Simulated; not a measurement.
# Dielectric screening across CsPbCl₃ (001), CsCl faces, 5 units

CsPbCl₃ (001), CsCl faces, 5 units in a weak electric field along the normal (PBE in the unnamed code), with the atoms held in place. The curve is the change of the local field over that of the applied one, averaged over planes and then over 5.6 Å along z; ticks mark the 13 atomic layers.

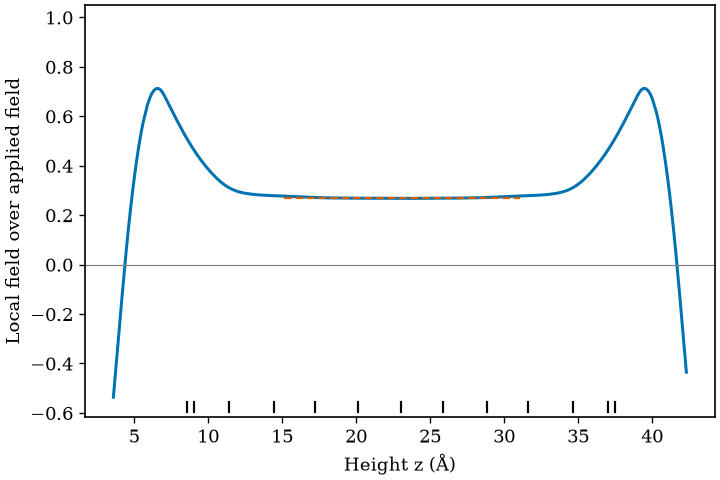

In the middle it averages 0.27 of the applied field (dashed), whose inverse, about 3.7, is a rough figure for the permittivity of the interior across the layers, from the electrons alone since the atoms are held.

Values given without a source come from calculations.

Measured cost of this study's runs, whether or not they are used above (unnamed code, SCF, PBE, Cs6Pb5Cl16, 27 atoms, k-mesh 6×6×1, cutoff 420 eV): 2 runs, 91 s each, on 4 threads of Arm Neoverse V2, shared host.
